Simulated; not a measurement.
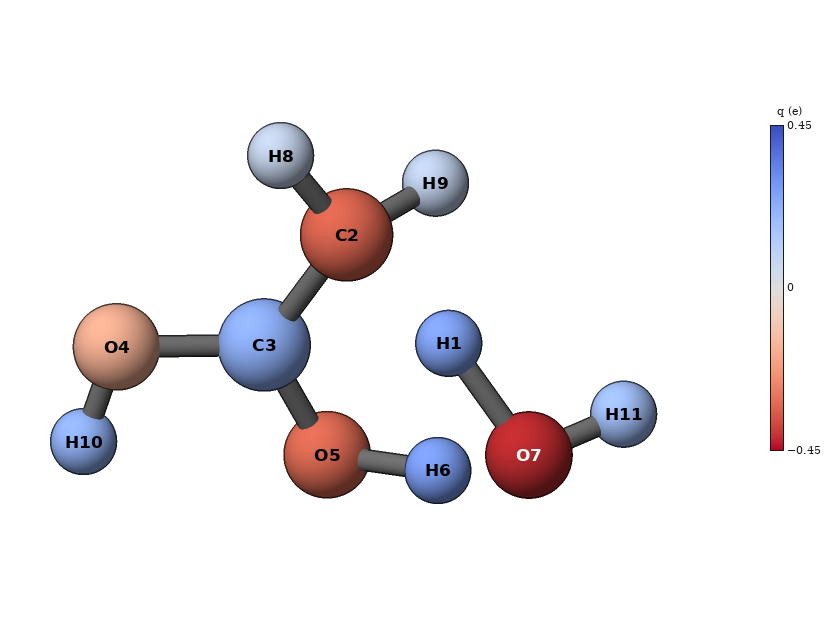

Atoms are coloured by their Mulliken charges. Geometry: start. Level of theory: RKS PBE0-D4/def2-SVP.

Which atom carries the highest charge (most positive or least negative)?

Answer. H6 (0.26 e).

And the lowest?

Answer. O7 (−0.41 e).

Give the Mulliken charges atom by atom.

```tsv
atom	value (e)
H1	0.24
C2	−0.32
C3	0.21
O4	−0.16
O5	−0.31
H6	0.26
O7	−0.41
H8	0.06
H9	0.07
H10	0.20
H11	0.16
```

Mulliken values depend strongly on the basis set and can even reverse the polarity of a bond.

The PBE0-D4/def2-SVP run behind this (11 atoms in its input) took 83 s on 4 threads of Intel Xeon Platinum 8259CL. The host was shared, so the time is rough. The program was a development build.
